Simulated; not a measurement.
## Molecular dynamics of AlH2Cl (part 1 of 3)

- system: AlH2Cl
- method: RKS PBE0/def2-SVP

It belongs to a series of runs on one base structure; here: dynamics from the start. Figures and captions count atoms from 1; the log counts them from 0 in places.

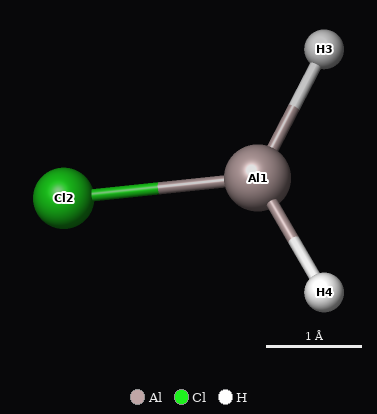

The starting structure (ball-and-stick view, seen at a tilt; atoms are numbered from 1 in the order of the input). Sticks mark near contacts. Bond lengths as drawn: Al–Cl 2.11 Å and Al–H 1.58 Å.

Input
```yaml
crystal:
  periodic: [false, false, false]
  atoms:
    - { symbol: Al, position_ang: [0.0, 0.0, 0.002602] }
    - { symbol: Cl, position_ang: [0.0, 0.0, 2.108788] }
    - { symbol: H, position_ang: [1.404249, 0.0, -0.720695] }
    - { symbol: H, position_ang: [-1.404249, 0.0, -0.720695] }
basis:
  gaussian: { orbitals: def2-SVP }
hamiltonian:
  xc: pbe0
md:
  timestep: 0.5
  n_steps: 150
  ensemble: nvt_nose_hoover
  temperature: 500.0
  initial_velocities: maxwell_boltzmann
  seed: 695193
```

Machine: 1 thread of Arm Neoverse V2, 24 GiB of memory available, shared host.

Run as:
```bash
dft run input.yaml --threads 1 --pin off --max-ram 2048MiB --backend cpu --events-out ev --progress --plain --runs-dir out
```

The program's output
```
Engine: dft, aarch64-unknown-linux-gnu
Functional definition: PBE0
  parameter a = 0.25
  parameter kappa = 0.804
  parameter beta = 0.06672455060314922
  exchange = (1 - a)*pbe_x(kappa = kappa, mu = beta*pi^2/3) + a*exact_x
  correlation = pbe_c(beta = beta)
452 factors; integrals over basis functions are off by at most 4.4e-4 eV
mean field evaluation 1: about -19139.6804 eV, gradient 1.2e1 eV
mean field evaluation 2: about -19139.8946 eV, gradient 9.6e0 eV
mean field evaluation 4: about -19140.1377 eV, gradient 1.8e-1 eV
mean field evaluation 8: about -19140.1385 eV, gradient 6.9e-3 eV
mean field -19140.13849932 eV, -703.3871161981 hartree, gradient 4.0e-5 eV, S^2 0.000000; 0 other end points of the search recorded, 0 dependent functions left out
the calculation of the forces begins
reference -19140.13852347 eV, -703.3871170857 hartree; 16, 16 occupied and 30, 30 virtual orbitals, 452 factors
md step     0: t =     0.00 fs  T =   500.0 K  F+E_penalty+E_count = -19140.13849932 eV  E_kin = 0.129260 eV  conserved = -19140.00923932 eV  (22 SCF iters)
these checks for a lower state are left out or cut short: starts, cluster_reference, orbital_swaps, neighbouring_geometries, increment
452 factors; integrals over basis functions are off by at most 4.4e-4 eV
mean field evaluation 16: about -19140.1354 eV, gradient 1.7e-2 eV
mean field -19140.13539595 eV, -703.3870021513 hartree, gradient 7.9e-5 eV, S^2 0.000000; 0 other end points of the search recorded, 0 dependent functions left out
the calculation of the forces begins
reference -19140.13542009 eV, -703.3870030384 hartree; 16, 16 occupied and 30, 30 virtual orbitals, 452 factors
md step     1: t =     0.50 fs  T =   488.3 K  F+E_penalty+E_count = -19140.13539595 eV  E_kin = 0.126225 eV  conserved = -19140.00917131 eV  (21 SCF iters)
[... from here on the SCF iterations and repeated set-up lines of each step are left out, up to the last step ...]
md step     2: t =     1.00 fs  T =   454.5 K  F+E_penalty+E_count = -19140.12655711 eV  E_kin = 0.117487 eV  conserved = -19140.00907041 eV  (21 SCF iters)
md step     3: t =     1.50 fs  T =   404.2 K  F+E_penalty+E_count = -19140.11343684 eV  E_kin = 0.104483 eV  conserved = -19140.00895457 eV  (21 SCF iters)
md step     4: t =     2.00 fs  T =   344.0 K  F+E_penalty+E_count = -19140.09776444 eV  E_kin = 0.088928 eV  conserved = -19140.00883873 eV  (19 SCF iters)
md step     5: t =     2.50 fs  T =   280.8 K  F+E_penalty+E_count = -19140.08130953 eV  E_kin = 0.072581 eV  conserved = -19140.00873309 eV  (19 SCF iters)
md step     6: t =     3.00 fs  T =   220.8 K  F+E_penalty+E_count = -19140.06571070 eV  E_kin = 0.057075 eV  conserved = -19140.00864437 eV  (20 SCF iters)
md step     7: t =     3.50 fs  T =   169.4 K  F+E_penalty+E_count = -19140.05236052 eV  E_kin = 0.043797 eV  conserved = -19140.00857636 eV  (20 SCF iters)
md step     8: t =     4.00 fs  T =   130.8 K  F+E_penalty+E_count = -19140.04233612 eV  E_kin = 0.033822 eV  conserved = -19140.00853097 eV  (20 SCF iters)
md step     9: t =     4.50 fs  T =   107.8 K  F+E_penalty+E_count = -19140.03636107 eV  E_kin = 0.027874 eV  conserved = -19140.00850902 eV  (17 SCF iters)
md step    10: t =     5.00 fs  T =   101.7 K  F+E_penalty+E_count = -19140.03478720 eV  E_kin = 0.026303 eV  conserved = -19140.00851073 eV  (17 SCF iters)
md step    11: t =     5.50 fs  T =   112.5 K  F+E_penalty+E_count = -19140.03758826 eV  E_kin = 0.029085 eV  conserved = -19140.00853598 eV  (17 SCF iters)
md step    12: t =     6.00 fs  T =   138.6 K  F+E_penalty+E_count = -19140.04436204 eV  E_kin = 0.035819 eV  conserved = -19140.00858432 eV  (17 SCF iters)
md step    13: t =     6.50 fs  T =   176.9 K  F+E_penalty+E_count = -19140.05434124 eV  E_kin = 0.045741 eV  conserved = -19140.00865452 eV  (20 SCF iters)
md step    14: t =     7.00 fs  T =   223.4 K  F+E_penalty+E_count = -19140.06641825 eV  E_kin = 0.057746 eV  conserved = -19140.00874410 eV  (20 SCF iters)
md step    15: t =     7.50 fs  T =   272.5 K  F+E_penalty+E_count = -19140.07919205 eV  E_kin = 0.070439 eV  conserved = -19140.00884852 eV  (19 SCF iters)
md step    16: t =     8.00 fs  T =   318.0 K  F+E_penalty+E_count = -19140.09104967 eV  E_kin = 0.082214 eV  conserved = -19140.00896016 eV  (20 SCF iters)
md step    17: t =     8.50 fs  T =   353.5 K  F+E_penalty+E_count = -19140.10029521 eV  E_kin = 0.091387 eV  conserved = -19140.00906773 eV  (21 SCF iters)
md step    18: t =     9.00 fs  T =   372.8 K  F+E_penalty+E_count = -19140.10533581 eV  E_kin = 0.096379 eV  conserved = -19140.00915589 eV  (21 SCF iters)
md step    19: t =     9.50 fs  T =   371.2 K  F+E_penalty+E_count = -19140.10492460 eV  E_kin = 0.095960 eV  conserved = -19140.00920626 eV  (21 SCF iters)
md step    20: t =    10.00 fs  T =   346.3 K  F+E_penalty+E_count = -19140.09844041 eV  E_kin = 0.089522 eV  conserved = -19140.00920119 eV  (21 SCF iters)
md step    21: t =    10.50 fs  T =   299.2 K  F+E_penalty+E_count = -19140.08615078 eV  E_kin = 0.077344 eV  conserved = -19140.00912844 eV  (21 SCF iters)
md step    22: t =    11.00 fs  T =   235.0 K  F+E_penalty+E_count = -19140.06937897 eV  E_kin = 0.060746 eV  conserved = -19140.00898776 eV  (21 SCF iters)
md step    23: t =    11.50 fs  T =   162.7 K  F+E_penalty+E_count = -19140.05047940 eV  E_kin = 0.042063 eV  conserved = -19140.00879764 eV  (21 SCF iters)
md step    24: t =    12.00 fs  T =    94.2 K  F+E_penalty+E_count = -19140.03254149 eV  E_kin = 0.024347 eV  conserved = -19140.00859332 eV  (19 SCF iters)
md step    25: t =    12.50 fs  T =    41.8 K  F+E_penalty+E_count = -19140.01882745 eV  E_kin = 0.010815 eV  conserved = -19140.00842202 eV  (20 SCF iters)
md step    26: t =    13.00 fs  T =    16.0 K  F+E_penalty+E_count = -19140.01204439 eV  E_kin = 0.004130 eV  conserved = -19140.00832851 eV  (17 SCF iters)
md step    27: t =    13.50 fs  T =    22.2 K  F+E_penalty+E_count = -19140.01366335 eV  E_kin = 0.005741 eV  conserved = -19140.00833908 eV  (16 SCF iters)
md step    28: t =    14.00 fs  T =    59.9 K  F+E_penalty+E_count = -19140.02352078 eV  E_kin = 0.015494 eV  conserved = -19140.00845133 eV  (17 SCF iters)
md step    29: t =    14.50 fs  T =   122.5 K  F+E_penalty+E_count = -19140.03985411 eV  E_kin = 0.031662 eV  conserved = -19140.00863502 eV  (19 SCF iters)
md step    30: t =    15.00 fs  T =   198.8 K  F+E_penalty+E_count = -19140.05975848 eV  E_kin = 0.051392 eV  conserved = -19140.00884370 eV  (19 SCF iters)
md step    31: t =    15.50 fs  T =   276.2 K  F+E_penalty+E_count = -19140.07989409 eV  E_kin = 0.071391 eV  conserved = -19140.00903152 eV  (21 SCF iters)
md step    32: t =    16.00 fs  T =   342.9 K  F+E_penalty+E_count = -19140.09720184 eV  E_kin = 0.088636 eV  conserved = -19140.00916386 eV  (21 SCF iters)
md step    33: t =    16.50 fs  T =   390.3 K  F+E_penalty+E_count = -19140.10943721 eV  E_kin = 0.100892 eV  conserved = -19140.00922664 eV  (21 SCF iters)
md step    34: t =    17.00 fs  T =   413.8 K  F+E_penalty+E_count = -19140.11541934 eV  E_kin = 0.106971 eV  conserved = -19140.00922196 eV  (20 SCF iters)
md step    35: t =    17.50 fs  T =   412.9 K  F+E_penalty+E_count = -19140.11502328 eV  E_kin = 0.106730 eV  conserved = -19140.00916350 eV  (21 SCF iters)
md step    36: t =    18.00 fs  T =   390.2 K  F+E_penalty+E_count = -19140.10899064 eV  E_kin = 0.100886 eV  conserved = -19140.00906951 eV  (21 SCF iters)
md step    37: t =    18.50 fs  T =   351.0 K  F+E_penalty+E_count = -19140.09865741 eV  E_kin = 0.090753 eV  conserved = -19140.00895809 eV  (21 SCF iters)
md step    38: t =    19.00 fs  T =   301.6 K  F+E_penalty+E_count = -19140.08567570 eV  E_kin = 0.077964 eV  conserved = -19140.00884426 eV  (19 SCF iters)
md step    39: t =    19.50 fs  T =   248.5 K  F+E_penalty+E_count = -19140.07177606 eV  E_kin = 0.064239 eV  conserved = -19140.00873871 eV  (19 SCF iters)
md step    40: t =    20.00 fs  T =   198.0 K  F+E_penalty+E_count = -19140.05858903 eV  E_kin = 0.051198 eV  conserved = -19140.00864887 eV  (19 SCF iters)
md step    41: t =    20.50 fs  T =   155.7 K  F+E_penalty+E_count = -19140.04752185 eV  E_kin = 0.040248 eV  conserved = -19140.00857890 eV  (19 SCF iters)
md step    42: t =    21.00 fs  T =   125.7 K  F+E_penalty+E_count = -19140.03968179 eV  E_kin = 0.032494 eV  conserved = -19140.00853112 eV  (17 SCF iters)
md step    43: t =    21.50 fs  T =   111.0 K  F+E_penalty+E_count = -19140.03583127 eV  E_kin = 0.028701 eV  conserved = -19140.00850667 eV  (17 SCF iters)
md step    44: t =    22.00 fs  T =   113.2 K  F+E_penalty+E_count = -19140.03636362 eV  E_kin = 0.029267 eV  conserved = -19140.00850605 eV  (22 SCF iters)
md step    45: t =    22.50 fs  T =   132.3 K  F+E_penalty+E_count = -19140.04129138 eV  E_kin = 0.034208 eV  conserved = -19140.00852948 eV  (17 SCF iters)
md step    46: t =    23.00 fs  T =   166.9 K  F+E_penalty+E_count = -19140.05024299 eV  E_kin = 0.043159 eV  conserved = -19140.00857675 eV  (19 SCF iters)
md step    47: t =    23.50 fs  T =   214.2 K  F+E_penalty+E_count = -19140.06246815 eV  E_kin = 0.055376 eV  conserved = -19140.00864704 eV  (20 SCF iters)
md step    48: t =    24.00 fs  T =   269.8 K  F+E_penalty+E_count = -19140.07685638 eV  E_kin = 0.069752 eV  conserved = -19140.00873842 eV  (19 SCF iters)
md step    49: t =    24.50 fs  T =   328.3 K  F+E_penalty+E_count = -19140.09197732 eV  E_kin = 0.084865 eV  conserved = -19140.00884650 eV  (19 SCF iters)
md step    50: t =    25.00 fs  T =   383.1 K  F+E_penalty+E_count = -19140.10615680 eV  E_kin = 0.099048 eV  conserved = -19140.00896412 eV  (21 SCF iters)
md step    51: t =    25.50 fs  T =   427.5 K  F+E_penalty+E_count = -19140.11760125 eV  E_kin = 0.110517 eV  conserved = -19140.00907985 eV  (21 SCF iters)
md step    52: t =    26.00 fs  T =   454.7 K  F+E_penalty+E_count = -19140.12458464 eV  E_kin = 0.117555 eV  conserved = -19140.00917789 eV  (21 SCF iters)
md step    53: t =    26.50 fs  T =   459.4 K  F+E_penalty+E_count = -19140.12569966 eV  E_kin = 0.118767 eV  conserved = -19140.00923907 eV  (21 SCF iters)
md step    54: t =    27.00 fs  T =   438.6 K  F+E_penalty+E_count = -19140.12015475 eV  E_kin = 0.113375 eV  conserved = -19140.00924370 eV  (21 SCF iters)
md step    55: t =    27.50 fs  T =   392.6 K  F+E_penalty+E_count = -19140.10806761 eV  E_kin = 0.101500 eV  conserved = -19140.00917712 eV  (21 SCF iters)
md step    56: t =    28.00 fs  T =   326.4 K  F+E_penalty+E_count = -19140.09067021 eV  E_kin = 0.084371 eV  conserved = -19140.00903657 eV  (21 SCF iters)
md step    57: t =    28.50 fs  T =   248.8 K  F+E_penalty+E_count = -19140.07032238 eV  E_kin = 0.064325 eV  conserved = -19140.00883895 eV  (21 SCF iters)
md step    58: t =    29.00 fs  T =   172.3 K  F+E_penalty+E_count = -19140.05023801 eV  E_kin = 0.044536 eV  conserved = -19140.00862005 eV  (19 SCF iters)
md step    59: t =    29.50 fs  T =   110.1 K  F+E_penalty+E_count = -19140.03391357 eV  E_kin = 0.028455 eV  conserved = -19140.00843001 eV  (20 SCF iters)
md step    60: t =    30.00 fs  T =    73.7 K  F+E_penalty+E_count = -19140.02435409 eV  E_kin = 0.019043 eV  conserved = -19140.00831823 eV  (17 SCF iters)
md step    61: t =    30.50 fs  T =    69.8 K  F+E_penalty+E_count = -19140.02331935 eV  E_kin = 0.018039 eV  conserved = -19140.00831595 eV  (17 SCF iters)
md step    62: t =    31.00 fs  T =    98.6 K  F+E_penalty+E_count = -19140.03085136 eV  E_kin = 0.025498 eV  conserved = -19140.00842360 eV  (17 SCF iters)
md step    63: t =    31.50 fs  T =   153.9 K  F+E_penalty+E_count = -19140.04526589 eV  E_kin = 0.039778 eV  conserved = -19140.00861051 eV  (20 SCF iters)
md step    64: t =    32.00 fs  T =   224.3 K  F+E_penalty+E_count = -19140.06361129 eV  E_kin = 0.057988 eV  conserved = -19140.00882744 eV  (19 SCF iters)
md step    65: t =    32.50 fs  T =   296.7 K  F+E_penalty+E_count = -19140.08241707 eV  E_kin = 0.076712 eV  conserved = -19140.00902400 eV  (21 SCF iters)
md step    66: t =    33.00 fs  T =   358.9 K  F+E_penalty+E_count = -19140.09847168 eV  E_kin = 0.092772 eV  conserved = -19140.00916392 eV  (21 SCF iters)
md step    67: t =    33.50 fs  T =   401.5 K  F+E_penalty+E_count = -19140.10940304 eV  E_kin = 0.103808 eV  conserved = -19140.00922976 eV  (21 SCF iters)
md step    68: t =    34.00 fs  T =   419.9 K  F+E_penalty+E_count = -19140.11396265 eV  E_kin = 0.108559 eV  conserved = -19140.00922410 eV  (21 SCF iters)
md step    69: t =    34.50 fs  T =   413.4 K  F+E_penalty+E_count = -19140.11201956 eV  E_kin = 0.106867 eV  conserved = -19140.00916162 eV  (21 SCF iters)
md step    70: t =    35.00 fs  T =   384.8 K  F+E_penalty+E_count = -19140.10435939 eV  E_kin = 0.099490 eV  conserved = -19140.00906182 eV  (21 SCF iters)
md step    71: t =    35.50 fs  T =   339.7 K  F+E_penalty+E_count = -19140.09239263 eV  E_kin = 0.087808 eV  conserved = -19140.00894403 eV  (21 SCF iters)
md step    72: t =    36.00 fs  T =   284.5 K  F+E_penalty+E_count = -19140.07785690 eV  E_kin = 0.073537 eV  conserved = -19140.00882457 eV  (19 SCF iters)
md step    73: t =    36.50 fs  T =   226.2 K  F+E_penalty+E_count = -19140.06256327 eV  E_kin = 0.058474 eV  conserved = -19140.00871458 eV  (19 SCF iters)
md step    74: t =    37.00 fs  T =   171.4 K  F+E_penalty+E_count = -19140.04820921 eV  E_kin = 0.044309 eV  conserved = -19140.00862149 eV  (20 SCF iters)
md step    75: t =    37.50 fs  T =   125.7 K  F+E_penalty+E_count = -19140.03625195 eV  E_kin = 0.032496 eV  conserved = -19140.00854949 eV  (20 SCF iters)
md step    76: t =    38.00 fs  T =    93.5 K  F+E_penalty+E_count = -19140.02783141 eV  E_kin = 0.024179 eV  conserved = -19140.00850074 eV  (17 SCF iters)
md step    77: t =    38.50 fs  T =    77.9 K  F+E_penalty+E_count = -19140.02372729 eV  E_kin = 0.020144 eV  conserved = -19140.00847615 eV  (17 SCF iters)
md step    78: t =    39.00 fs  T =    80.4 K  F+E_penalty+E_count = -19140.02433737 eV  E_kin = 0.020795 eV  conserved = -19140.00847602 eV  (17 SCF iters)
md step    79: t =    39.50 fs  T =   101.2 K  F+E_penalty+E_count = -19140.02966815 eV  E_kin = 0.026150 eV  conserved = -19140.00850043 eV  (17 SCF iters)
md step    80: t =    40.00 fs  T =   138.6 K  F+E_penalty+E_count = -19140.03933306 eV  E_kin = 0.035832 eV  conserved = -19140.00854917 eV  (17 SCF iters)
md step    81: t =    40.50 fs  T =   189.8 K  F+E_penalty+E_count = -19140.05255848 eV  E_kin = 0.049077 eV  conserved = -19140.00862133 eV  (19 SCF iters)
md step    82: t =    41.00 fs  T =   250.5 K  F+E_penalty+E_count = -19140.06820209 eV  E_kin = 0.064752 eV  conserved = -19140.00871484 eV  (20 SCF iters)
md step    83: t =    41.50 fs  T =   314.8 K  F+E_penalty+E_count = -19140.08479261 eV  E_kin = 0.081394 eV  conserved = -19140.00882563 eV  (19 SCF iters)
md step    84: t =    42.00 fs  T =   376.3 K  F+E_penalty+E_count = -19140.10060381 eV  E_kin = 0.097285 eV  conserved = -19140.00894645 eV  (19 SCF iters)
md step    85: t =    42.50 fs  T =   427.7 K  F+E_penalty+E_count = -19140.11377783 eV  E_kin = 0.110574 eV  conserved = -19140.00906613 eV  (21 SCF iters)
md step    86: t =    43.00 fs  T =   462.1 K  F+E_penalty+E_count = -19140.12250980 eV  E_kin = 0.119465 eV  conserved = -19140.00916891 eV  (21 SCF iters)
md step    87: t =    43.50 fs  T =   473.7 K  F+E_penalty+E_count = -19140.12529807 eV  E_kin = 0.122462 eV  conserved = -19140.00923550 eV  (21 SCF iters)
md step    88: t =    44.00 fs  T =   459.0 K  F+E_penalty+E_count = -19140.12124298 eV  E_kin = 0.118673 eV  conserved = -19140.00924603 eV  (21 SCF iters)
md step    89: t =    44.50 fs  T =   418.1 K  F+E_penalty+E_count = -19140.11034579 eV  E_kin = 0.108097 eV  conserved = -19140.00918520 eV  (22 SCF iters)
md step    90: t =    45.00 fs  T =   355.3 K  F+E_penalty+E_count = -19140.09372497 eV  E_kin = 0.091843 eV  conserved = -19140.00904942 eV  (21 SCF iters)
md step    91: t =    45.50 fs  T =   279.1 K  F+E_penalty+E_count = -19140.07364545 eV  E_kin = 0.072149 eV  conserved = -19140.00885441 eV  (21 SCF iters)
md step    92: t =    46.00 fs  T =   201.7 K  F+E_penalty+E_count = -19140.05326470 eV  E_kin = 0.052135 eV  conserved = -19140.00863482 eV  (19 SCF iters)
```

Time and hardware: the PBE0/def2-SVP dynamics run behind this (4 atoms in its input) took 1.7 min of wall time on one thread of Arm Neoverse V2. The machine was shared with other jobs. The program was a development build.
